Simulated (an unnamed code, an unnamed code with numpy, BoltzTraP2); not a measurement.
## NaAgH2 (invented, CuAu-ordered zincblende type): hole mobility, acoustic against temperature, fitted and tested on a withheld row

System: NaAgH2 (invented, CuAu-ordered zincblende type), 1 Na, 1 Ag and 2 H in the cell, space group P-4m2. Cell as run: a = 3.308, b = 3.308, c = 4.749 Å, angles 90.0, 90.0, 90.0°, 4 atoms. From the study “NaAgH2 (invented, CuAu-ordered zincblende type): polar coupling, polarons and model mobilities”.

Method: DFT PBEsol, scalar-relativistic, plane waves, PAW (unnamed code). Settings shared by all rows: cutoff 420 eV. The relaxation-time mobilities include in-scattering, computed again from the inputs after a first pass without it. The continuum model cannot tell whether a carrier traps itself on a few atoms, as holes do in many halides and oxides. Two models stand side by side: the polaron model dresses the carrier and counts polar modes alone, while the relaxation-time model keeps the bare mass and adds acoustic and impurity scattering, so their mobilities need not agree. Hellwarth's formula also reads low where kT is well under the phonon energy, by about 3kT/2ħω. These are closed-form models on parabolic, isotropic bands, good for trends.

Models at n = N_ionised = 1e16 cm^-3; no intervalley or optical deformation scattering.

The table, with one value held back:

```
temperature (K)  hole mobility, acoustic (cm²/Vs)
            100                              8740
            150                              4760
            200                              3090
            300                              1680
            400                              1090
            500                                 ?
            700                               472
```

**Question.** Fit the rows given and predict the hole mobility, acoustic at temperature = 500 K.

**Law.** Phonon-limited mobilities often follow a power of the temperature over a limited range, a straight line of ln μ against ln T. Only rows from 200 K up are used. In symbols, ln μ = c0 + c1 ln T, with hole mobility, acoustic in cm²/Vs.

**Fit.** Least squares on 4 rows: the means are 5.88617 for ln T and 7.15332 for ln μ; the sums about the means are Sxx = 0.832076 and Sxy = -1.24794. So c1 = Sxy/Sxx = -1.4998 and c0 = 7.15332 − c1 × 5.88617 = 15.981.

```csv
temperature (K),ln T,ln μ,computed,fit,computed − fit
200,5.2983,8.0359,3090,3085.9,4.1
300,5.7038,7.4265,1680,1679.8,0.2
400,5.9915,6.9939,1090,1091.1,-1.1
700,6.5511,6.1570,472,471.4,0.6
```

The exponent is c1 = -1.5, so μ goes as T^-1.5 over this range. This recovers the T^(−3/2) law that the deformation-potential formula has built in.

**Prediction.** At temperature = 500 K, ln T = 6.2146, the fit gives ln μ = 6.6603, so the law predicts 780.8 cm²/Vs. The computed value is 782 cm²/Vs, 1.2 above the prediction (0.2 % of it). The row lies between fitted rows, so this is an interpolation.

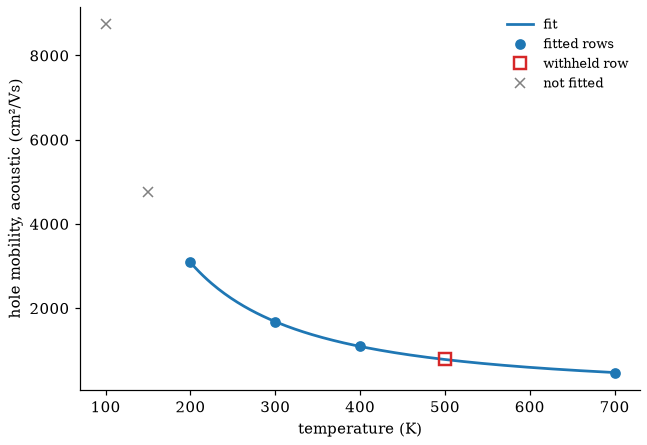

The rows, the fitted law and the withheld row.

Measured cost of this study's runs, whether or not they are used above (PBEsol, NaAgH2, 4 atoms), all on 2 threads of Arm Neoverse V2, shared host:

| program | run | k-mesh | cutoff | dense mesh | runs | wall time |
| --- | --- | --- | --- | --- | --- | --- |
| unnamed code | SCF | 6×6×4 | 420 eV | – | 1 | 1.1 s |
| unnamed code | cell relaxation | 6×6×4 | 420 eV | – | 1 | 6.3 s |
| unnamed code | cell relaxation | 8×8×6 | 420 eV | – | 2 | 11 to 12 s each |
| unnamed code | SCF | 8×8×6 | 420 eV | – | 1 | 7.6 s |
| unnamed code | SCF, dense-mesh levels and bands, from a saved state | 8×8×6 | 420 eV | 18×18×12 | 1 | 18 s |
| unnamed code | SCF and states at listed k-points, from a saved state | 8×8×6 | 420 eV | – | 3 | 3.2 to 6.4 s each |
| BoltzTraP2 | BoltzTraP2 interpolation and integration | – | – | 18×18×12 | 1 | 4.7 s |
| unnamed code | relaxation of atoms and states at listed k-points | 6×6×6 | 420 eV | – | 6 | 4 to 11 s each |
| unnamed code | SCF | 6×6×6 | 420 eV | – | 1 | 9.4 s |
| unnamed code | DFPT phonons | 8×8×6 | 420 eV | – | 1 | 100 s |

[Launcher and loader lines and one remark on files are left out of these logs.]

[Logs are printed without paths, hosts, clocks, repeated set-up lines and the standing remarks that a program may print on its own settings, such as how far it seeks lower states.]

[Hosts, paths, dates, database ids (printed as entryN), source tags and the programs' standing remarks are cut or masked in the printed files.]
